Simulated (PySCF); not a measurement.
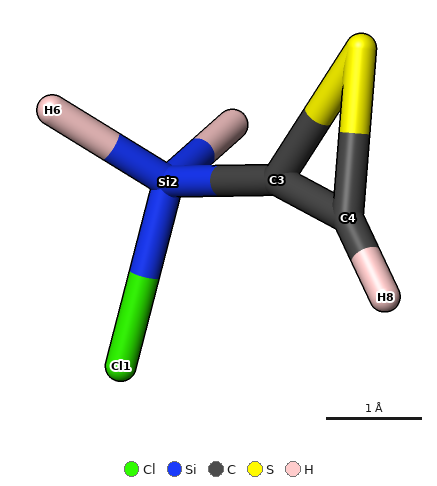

The input geometry (stick view, seen at a tilt; atoms are numbered from 1 in the order of the input). Bond lengths as drawn: Cl–Si 2.05 Å, C–C 1.28 Å, C–H 1.08 Å, C–S 1.79 to 1.90 Å, C–Si 1.82 Å and H–Si 1.48 Å.

## Run report: C₂H₃ClSSi, excited-state calculation

C₂H₃ClSSi, SMILES Cl[SiH2]C1=CS1, computed with TDDFT (B3LYP)/def2-SVP, RKS (PySCF 2.14.0).

The geometry comes from this level: PBE0-D4/def2-TZVP.

### The input (run.py)
```python
from pyscf import gto, dft, tdscf

mol = gto.Mole()
mol.atom = '''
Cl  -2.380000   0.899000   0.713200
Si  -0.453800   1.166500   0.070300
C    0.351100  -0.461700  -0.088600
C    0.538800  -1.728300  -0.069800
S    2.087500  -1.027100  -0.617200
H    0.285000   1.973500   1.064700
H   -0.468000   1.827500  -1.252200
H    0.131400  -2.706200   0.124200
'''
mol.verbose = 3
mol.basis = 'def2-svp'
mol.spin = 0
mol.max_memory = 1860
mol.charge = 0
mol.build()

mf = dft.RKS(mol, xc='b3lyp')
mf.grids.level = 4
mf.conv_tol = 1e-10
mf.kernel()
if not mf.converged:
    mf = mf.newton().run(mf.mo_coeff, mf.mo_occ)

e_final = mf.e_tot
print('E(%s) = %.9f' % ('B3LYP', e_final))

td = mf.TDDFT()
td.nstates = 8
td.kernel()
td.analyze()
roots = td.e * 27.211386
osc = td.oscillator_strength()
print('state   eV      nm      f')
for i, (w, f) in enumerate(zip(roots, osc), 1):
    print('%3d %9.4f %8.1f %9.5f' % (i, w, 1239.842 / w, f))
```

Machine: 1 thread of Intel Xeon (Sapphire Rapids), 16 GiB of memory available, shared host.

Run as:
```bash
OMP_NUM_THREADS=1 python run.py
```

### What the program printed
```
converged SCF energy = -1225.48503617975
E(B3LYP) = -1225.485036180
Excitation energies (eV)
[3.18944611 3.24282327 4.8872512  5.58225372 5.76437522 6.15069824
 6.69342379 6.78271793]

** Singlet excitation energies and oscillator strengths **
state   eV      nm      f
  1    3.1894    388.7   0.02143
  2    3.2428    382.3   0.00014
  3    4.8873    253.7   0.00002
  4    5.5823    222.1   0.00043
  5    5.7644    215.1   0.00005
  6    6.1507    201.6   0.00025
  7    6.6934    185.2   0.02552
  8    6.7827    182.8   0.00280
```

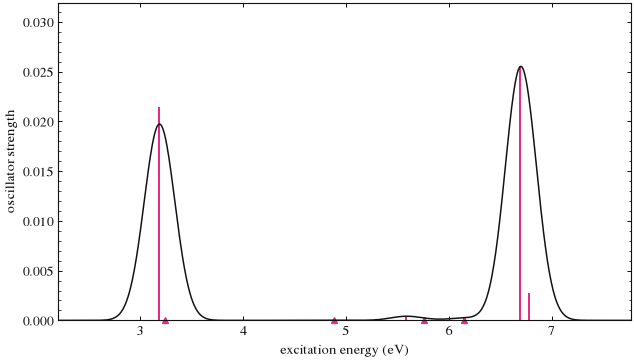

Computed excitations as sticks (degenerate states added up, dark ones marked on the axis), with a Gaussian envelope of 0.35 eV full width at half maximum, scaled to the tallest. Of the 8 states the lowest lies at 3.19 eV (f = 0.021); the strongest line is at 6.69 eV, or 185 nm (f = 0.026).

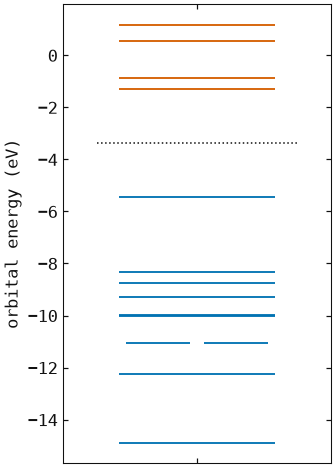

Orbital energies near the frontier; the dotted line parts filled from empty levels, and levels within 0.02 eV of each other stand side by side. Highest filled −5.44 eV, lowest empty −1.31 eV, 4.13 eV apart.

### Key numbers

```tsv
quantity	value
outcome	converged
total energy	−1225.485036 hartree
basis functions	97
HOMO	−5.44 eV
LUMO	−1.31 eV
dipole moment	0.76 D
lowest excitation	3.19 eV
wall time	3.9 min
peak memory	0.76 GiB
```
